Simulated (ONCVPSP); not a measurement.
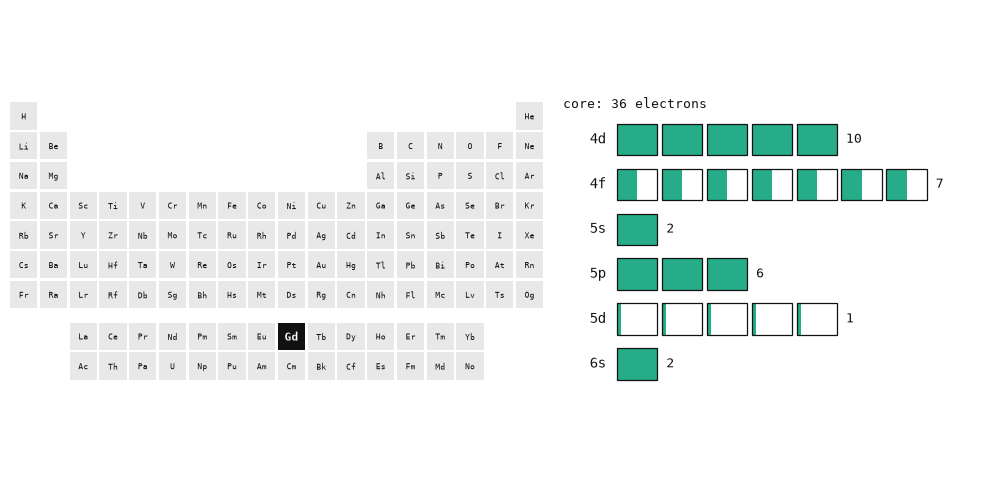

Fig. 1: Left, the place of gadolinium in the periodic table; right, the valence shells of the reference configuration: a box for each of the 2l + 1 orbitals, shaded by the share of the shell that is filled, with the electron count at the right.

# Pseudopotential generation, with input and output: Gd

Gadolinium (Gd, Z = 64), core [Kr], reference valence 4d10 4f7 5s2 5p6 5d1 6s2, valence charge 28. Computed at this level: ONCV potential, PBE, scalar-relativistic, made with ONCVPSP 4.0.1.

**Input**
```
# ATOM AND REFERENCE CONFIGURATION
# atsym  z   nc   nv     iexc    psfile
  Gd 64.00    8    6        4      upf
#
#   n    l    f
    1    0    2.00
    2    0    2.00
    2    1    6.00
    3    0    2.00
    3    1    6.00
    3    2   10.00
    4    0    2.00
    4    1    6.00
    4    2   10.00
    4    3    7.00
    5    0    2.00
    5    1    6.00
    5    2    1.00
    6    0    2.00
#
# PSEUDOPOTENTIAL AND OPTIMIZATION
# lmax
    3
#
#   l,   rc,      ep,       ncon, nbas, qcut
    0    2.25    0.00    4    8    5.80
    1    1.60    0.00    4    9    7.40
    2    1.05    0.00    4    8   16.60
    3    1.05    0.00    5    9   19.60
#
# LOCAL POTENTIAL
# lloc, lpopt,  rc(5),   dvloc0
    3    5    1.05    0.00
#
# VANDERBILT-KLEINMAN-BYLANDER PROJECTORs
# l, nproj, debl
    0    2    1.70
    1    2    0.60
    2    2    0.60
    3    0    3.40
#
# MODEL CORE CHARGE
# icmod, fcfact, rcfact
    0    0.00    0.00
#
# LOG DERIVATIVE ANALYSIS
# epsh1, epsh2, depsh
   -7.00    5.00    0.04
#
# OUTPUT GRID
# rlmax, drl
    6.00    0.01
#
# TEST CONFIGURATIONS
# ncnf
    4
# nvcnf
#   n    l    f
    6
    4    2   10.00
    4    3    7.00
    5    0    2.00
    5    1    6.00
    5    2    1.00
    6    0    1.00
#
    6
    4    2   10.00
    4    3    7.00
    5    0    2.00
    5    1    6.00
    5    2    1.00
    6    0    0.00
#
    6
    4    2   10.00
    4    3    7.00
    5    0    2.00
    5    1    6.00
    5    2    0.00
    6    0    0.00
#
    7
    4    2   10.00
    4    3    7.00
    5    0    2.00
    5    1    6.00
    5    2    0.00
    6    0    2.00
    6    1    1.00
#
```

Hardware: 1 CPU thread, shared host.

Command:
```bash
oncvpsp.x < Gd.dat > Gd.out
```

**The program's output (extracts)**
```
ONCVPSP  (Optimized Norm-Conservinng Vanderbilt PSeudopotential)
scalar-relativistic version 4.0.1

#   n    l    f        energy (Ha)
    1    0    2.00    -1.8413233E+03
    2    0    2.00    -3.0402608E+02
    2    1    6.00    -2.7053147E+02
    3    0    2.00    -6.7400484E+01
    3    1    6.00    -5.7025972E+01
    3    2   10.00    -4.3338484E+01
    4    0    2.00    -1.3576592E+01
    4    1    6.00    -1.0157242E+01
    4    2   10.00    -5.4285288E+00
    4    3    7.00    -3.1960196E-01
    5    0    2.00    -1.8279399E+00
    5    1    6.00    -1.0019534E+00
    5    2    1.00    -9.3085780E-02
    6    0    2.00    -1.5162985E-01

Reference configufation results
  iterations    33
  all-electron total energy (Ha)   -1.12711197D+04

Begin loop to  construct optimized pseudo wave functions
and semi-local pseudopoentials for all angular momenta

Calculating optimized projector #   1

 for l=   0

    Fraction of norm inside rc  0.965426
    Optimizing pswf for qcut=   5.81 a_B^-1,  ecut=  16.86 Ha
    Residual kinetic energy error=  6.06D-07 Ha

    Energy error per electron        Cutoff
         Ha          eV             Ha
         0.01000     0.27211        7.70
         0.00100     0.02721       10.83
         0.00010     0.00272       13.03
         0.00001     0.00027       14.89

Calculating optimized projector #   2

 for l=   0

    Fraction of norm inside rc  0.073093
    Optimizing pswf for qcut=   5.81 a_B^-1,  ecut=  16.86 Ha
    Residual kinetic energy error=  1.08D-06 Ha

    Energy error per electron        Cutoff
         Ha          eV             Ha
         0.01000     0.27211        4.38
         0.00100     0.02721        9.94
         0.00010     0.00272       12.72
         0.00001     0.00027       14.97

WARNING wellstate: negative energy specified for n= 6 l=  1
WARNING scattering state with energy  0.25000000
WARNING will be used for the first projector

   Wellstate for l =  1  n =  6
     eigenvalue =   0.2500
     asymptotic potential =   0.7500
     half-point radius =  4.2942

Calculating optimized projector #   1

 for l=   1

    Fraction of norm inside rc  0.581339
    Optimizing pswf for qcut=   7.41 a_B^-1,  ecut=  27.44 Ha
    Residual kinetic energy error=  1.28D-05 Ha

    Energy error per electron        Cutoff
         Ha          eV             Ha
         0.01000     0.27211       15.24
         0.00100     0.02721       20.42
         0.00010     0.00272       24.24
         0.00001     0.00027       29.24

Calculating optimized projector #   2

 for l=   1

    Fraction of norm inside rc  0.091853
    Optimizing pswf for qcut=   7.41 a_B^-1,  ecut=  27.44 Ha
    Residual kinetic energy error=  5.08D-06 Ha

    Energy error per electron        Cutoff
         Ha          eV             Ha
         0.01000     0.27211       11.92
         0.00100     0.02721       18.51
         0.00010     0.00272       22.81
         0.00001     0.00027       26.53

Calculating optimized projector #   1

 for l=   2

    Fraction of norm inside rc  0.940980
    Optimizing pswf for qcut=  16.60 a_B^-1,  ecut= 137.70 Ha
    Residual kinetic energy error=  1.19D-07 Ha

    Energy error per electron        Cutoff
         Ha          eV             Ha
         0.01000     0.27211       81.84
         0.00100     0.02721       97.63
         0.00010     0.00272      110.65
         0.00001     0.00027      120.82

Calculating optimized projector #   2

 for l=   2

    Fraction of norm inside rc  0.028709
    Optimizing pswf for qcut=  16.60 a_B^-1,  ecut= 137.70 Ha
    Residual kinetic energy error=  3.08D-08 Ha

    Energy error per electron        Cutoff
         Ha          eV             Ha
         0.01000     0.27211       62.23
         0.00100     0.02721       82.69
         0.00010     0.00272       99.34
         0.00001     0.00027      113.69

Calculating optimized projector #   1

 for l=   3

    Fraction of norm inside rc  0.736345
    Optimizing pswf for qcut=  19.59 a_B^-1,  ecut= 191.82 Ha
    Residual kinetic energy error=  8.81D-07 Ha

    Energy error per electron        Cutoff
         Ha          eV             Ha
         0.01000     0.27211      124.54
         0.00100     0.02721      145.01
         0.00010     0.00272      160.76
         0.00001     0.00027      173.63

Construct Vanderbilt / Kleinmman-Bylander projectors

B matrix Hermiticity error, ll=   0
   1   2    1.3838E-04

  Orthonormal projector coefficients  3.0326E+01  1.2255E+00

B matrix Hermiticity error, ll=   1
   1   2    1.3127E-04

  Orthonormal projector coefficients  2.0818E+01  1.1271E+00

B matrix Hermiticity error, ll=   2
   1   2    1.0443E-03

  Orthonormal projector coefficients  1.3775E+01 -4.2909E+00

Pseudoatom total energy -382.489941

Diagnostic tests using Vanderbilt-Kleinman-Bylander pseudopotentials
  1 or more projectors used as specified by nproj input data

   l    rcore       rmatch      e in        delta e   norm test  slope test

   0   2.2581121   2.3266733  -1.8279399   0.0000007   1.0001201   1.0001109
   0   2.2581121   2.3266733  -0.1516298   0.0000011   1.0000247   1.0000211

   1   1.6056859   1.6544380  -1.0019534  -0.0000083   1.0001047   1.0001285
   1   1.6056859   1.6544380   0.2500000   0.0000016   1.0002750   1.0002750

   2   1.0500355   1.0819168  -5.4285288  -0.0000470   1.0005683   1.0005974
   2   1.0500355   1.0819168  -0.0930858   0.0000455   1.0002741   1.0002512

   3   1.0500355   1.0819168  -0.3196020   0.0000258   1.0000106   0.9999624

 Testing for bound ghosts
   n   l    E NL Schr. Eq   E Basis Diag.   E Cutoff

       0                      -28.720891     51.95  WARNING - GHOST(-)
   1   0       -1.827939       -1.825209     51.95
   2   0       -0.151629       -0.128789     51.95

       1                      -16.404197    153.05  WARNING - GHOST(-)
   2   1       -1.001962       -1.001364    153.05

   3   2       -5.428576       -5.428571    314.44
   4   2       -0.093040        0.179228    314.44

 Testing for highly-localized positive-energy ghosts
       l    <radius>/rc     E Basis Diag.   E Cutoff

       0        0.430748        1.043548     51.95  WARNING - GHOST(+)

Test configuration 0

   n   l     f        eae           eps        diff
   1   0  2.0000-1841.32329295
   2   0  2.0000 -304.02607810
   2   1  6.0000 -270.53147182
   3   0  2.0000  -67.40048395
   3   1  6.0000  -57.02597185
   3   2 10.0000  -43.33848399
   4   0  2.0000  -13.57659179
   4   1  6.0000  -10.15724169
   4   2 10.0000   -5.42852876   -5.42857572   -4.70D-05
   4   3  7.0000   -0.31960196   -0.31957613    2.58D-05
   5   0  2.0000   -1.82793988   -1.82793919    6.96D-07
   5   1  6.0000   -1.00195343   -1.00196174   -8.31D-06
   5   2  1.0000   -0.09308578   -0.09304031    4.55D-05
   6   0  2.0000   -0.15162985   -0.15162872    1.13D-06

    Total energies and differences
      AE_ref= -1.12711197D+04  AE_tst= -1.12711197D+04  dif=  0.00D+00
      PS_ref= -3.82489941D+02  PS_tst= -3.82489941D+02  dif= -2.84D-12
      PSP excitation error=  2.84D-12

Test configuration 1

   n   l     f        eae           eps        diff
   1   0  2.0000-1841.55764028
   2   0  2.0000 -304.25927841
   2   1  6.0000 -270.76474124
   3   0  2.0000  -67.63334664
   3   1  6.0000  -57.25884306
   3   2 10.0000  -43.57134549
   4   0  2.0000  -13.80953925
   4   1  6.0000  -10.39020297
   4   2 10.0000   -5.66145858   -5.66218564   -7.27D-04
   4   3  7.0000   -0.55235424   -0.55283860   -4.84D-04
   5   0  2.0000   -2.06090639   -2.06109095   -1.85D-04
   5   1  6.0000   -1.23463532   -1.23461451    2.08D-05
   5   2  1.0000   -0.30882791   -0.30872381    1.04D-04
   6   0  1.0000   -0.34088189   -0.34089621   -1.43D-05

    Total energies and differences
      AE_ref= -1.12711197D+04  AE_tst= -1.12708755D+04  dif=  2.44D-01
      PS_ref= -3.82489941D+02  PS_tst= -3.82245647D+02  dif=  2.44D-01
      PSP excitation error= -7.80D-05

Test configuration 2

   n   l     f        eae           eps        diff
   1   0  2.0000-1841.83372001
   2   0  2.0000 -304.53364645
   2   1  6.0000 -271.03922720
   3   0  2.0000  -67.90680933
   3   1  6.0000  -57.53232382
   3   2 10.0000  -43.84486862
   4   0  2.0000  -14.08317225
   4   1  6.0000  -10.66389317
   4   2 10.0000   -5.93516214   -5.93730991   -2.15D-03
   4   3  7.0000   -0.82556784   -0.82711381   -1.55D-03
   5   0  2.0000   -2.33421192   -2.33467572   -4.64D-04
   5   1  6.0000   -1.50610298   -1.50605631    4.67D-05
   5   2  1.0000   -0.55777293   -0.55758720    1.86D-04

    Total energies and differences
      AE_ref= -1.12711197D+04  AE_tst= -1.12704308D+04  dif=  6.89D-01
      PS_ref= -3.82489941D+02  PS_tst= -3.81800826D+02  dif=  6.89D-01
      PSP excitation error= -2.36D-04

Test configuration 3

psatom: WARNING lschvkbb convergence error n,l,iter=   4   2   4
ea(ii),et,emin,emax -1.010362E-01 -1.111398E-01 -1.111398E-01 -1.111398E-01
run_config: WARNING for fully non-local PS atom, stg. 1
 WARNING no output for configuration 4

Test configuration 4

   n   l     f        eae           eps        diff
   1   0  2.0000-1841.43982339
   2   0  2.0000 -304.14549777
   2   1  6.0000 -270.65081211
   3   0  2.0000  -67.51786753
   3   1  6.0000  -57.14337246
   3   2 10.0000  -43.45632096
   4   0  2.0000  -13.69439478
   4   1  6.0000  -10.27533254
   4   2 10.0000   -5.54722112   -5.54804740   -8.26D-04
   4   3  7.0000   -0.43795068   -0.43840320   -4.53D-04
   5   0  2.0000   -1.94695710   -1.94615501    8.02D-04
   5   1  6.0000   -1.11463821   -1.11457438    6.38D-05
   6   0  2.0000   -0.20015512   -0.20009745    5.77D-05
   6   1  1.0000   -0.08059471   -0.08060247   -7.76D-06

    Total energies and differences
      AE_ref= -1.12711197D+04  AE_tst= -1.12710530D+04  dif=  6.67D-02
      PS_ref= -3.82489941D+02  PS_tst= -3.82423376D+02  dif=  6.66D-02
      PSP excitation error=  9.72D-05
```

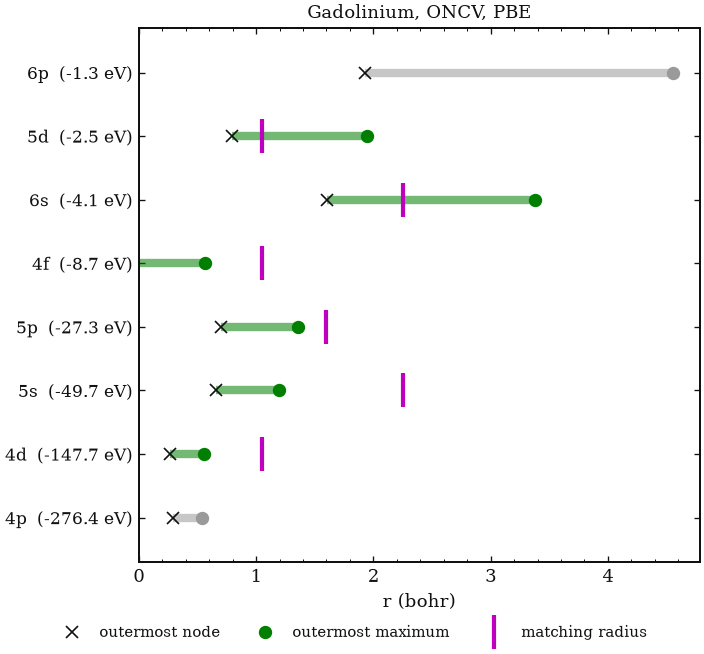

Fig. 2: Outer shells of the all-electron reference atom: each bar runs from the outermost node (or the nucleus) to the outermost maximum of u(r); the tick is the radius chosen for the pseudo-wave. Shells without a tick have no pseudo-wave of their own. Levels, nodes and maxima are from ld1.x, scalar-relativistic.

- Radii against the shells: 4d: 1.05 bohr, outside the maximum; 5s: 2.25 bohr, outside the maximum; 5p: 1.60 bohr, outside the maximum; 4f: 1.05 bohr, outside the maximum; 6s: 2.25 bohr, between node and maximum; 5d: 1.05 bohr, between node and maximum.

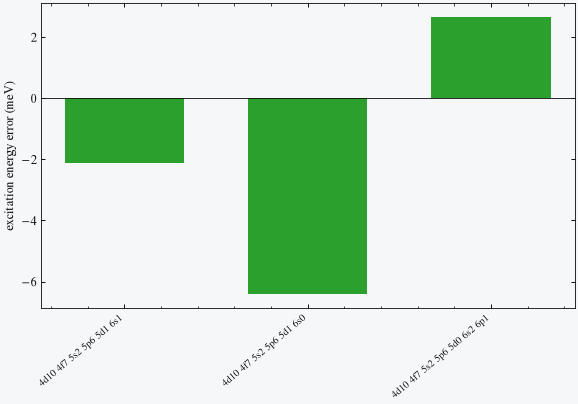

Fig. 3: Errors, all-electron minus pseudo, of the energies of valence configurations relative to the unpolarised reference 4d10 4f7 5s2 5p6 5d1 6s2. Not all tests gave a result: 1 of 4 tests not solved.

- Worst configuration: 4d10 4f7 5s2 5p6 5d1 6s0 (charge +2): the error is -6.4 meV on an all-electron energy of +18.75 eV relative to the reference, or 0.034 %.
- Configurations within 10 meV and within 50 meV: 3 and 3 of 3.
- Errors in meV: 4d10 4f7 5s2 5p6 5d1 6s1: -2.1; 4d10 4f7 5s2 5p6 5d1 6s0: -6.4; 4d10 4f7 5s2 5p6 5d0 6s2 6p1: +2.6. The potential isn't sound: its ghost test gives GHOST(-) flagged for s at -781.5 eV, p at -446.4 eV; GHOST(+) flagged for s at 28.4 eV.

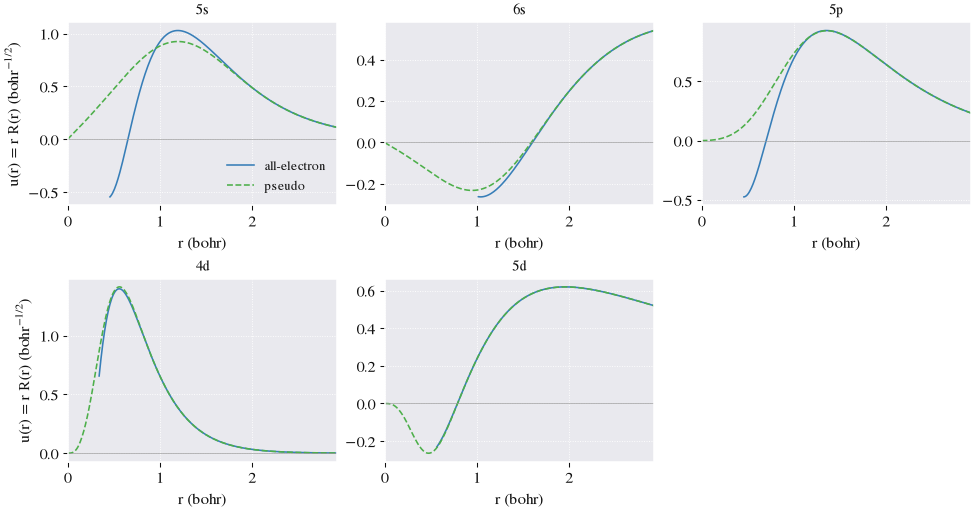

Fig. 4: Pseudo-waves (dashed) against the all-electron radial functions (solid). The innermost oscillations of some all-electron curves aren't drawn. Reference configuration 4d10 4f7 5s2 5p6 5d1 6s2.

- Matching radii: 5s at 2.25 bohr; 6s at 2.25 bohr; 5p at 1.60 bohr; 4d at 1.05 bohr; 5d at 1.05 bohr. The curves merge smoothly, so the plot gives these only roughly.
- Nodes of the pseudo-waves: 5s has no node; 6s has a node at about 1.6 bohr; 5p has no node; 4d has no node; 5d has a node at about 0.8 bohr. A node in 6s and 5d is expected, since a lower shell of the same l is also in the valence and the two must stay orthogonal.

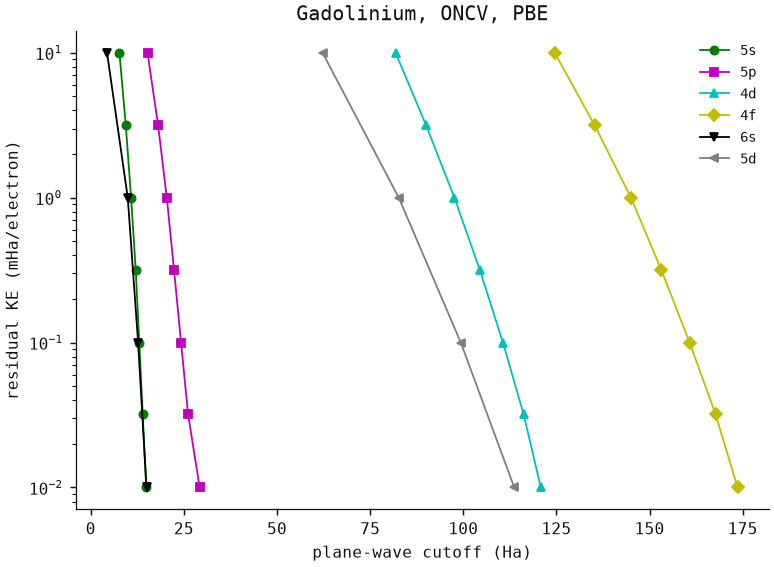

Fig. 5: Residual kinetic energy of the pseudo-waves (the first of each channel, and further valence shells) beyond the plane-wave cutoff, as the generator prints it.

- Cutoffs for the occupied states: 145 Ha for 1 mHa and 161 Ha for 0.1 mHa per electron. The first is set by 4f.
- Hardest wave at 1 mHa per electron: 4f, with rc = 1.05 bohr and qcut = 19.6 1/bohr. The optimisation minimises, but can't always remove, the kinetic energy above qcut²/2 = 192.1 Ha, and a larger rc would as a rule soften the wave at some cost in transferability.
- Cutoffs for 1 mHa per electron: 4f: 145 Ha; 4d: 98 Ha; 5d: 83 Ha; 5p: 20 Ha; 5s: 11 Ha; 6s: 9.9 Ha.

**Summary**

- outcome: generated, with a ghost state
- cutoffs needed: 145 Ha and 161 Ha (the cutoffs at which the residual kinetic energy of the hardest occupied pseudo-wave falls to 1 and 0.1 mHa per electron)
- ghost test: GHOST(-) flagged for s at -781.5 eV, p at -446.4 eV; GHOST(+) flagged for s at 28.4 eV
- configuration tests: 1 of 4 tests not solved
- largest excitation error among the tests solved: -6.4 meV (all-electron minus pseudo) for 4d10 4f7 5s2 5p6 5d1 6s0
- range over which the phases arctan(r R′/R) at the test radius agree within 0.05 rad (a looser test near the poles than one of phase shifts): s: up to about 0.8 Ha; p: up to about 4.7 Ha; d: over the whole range computed; f: up to about 3.1 Ha
- wall time: 6.2 s

**Notes**

The potential has a bound ghost state, so it can't be used as it stands. The scattering phases part by more than π/2 and stay apart in s from about 1.2 Ha: a level there is either far displaced or one that only the pseudo-atom has. Warnings of the program, in the generation or the tests: wellstate: negative energy specified for n= 6 l= 1; psatom: WARNING lschvkbb convergence error n,l,iter= 4 2 4.
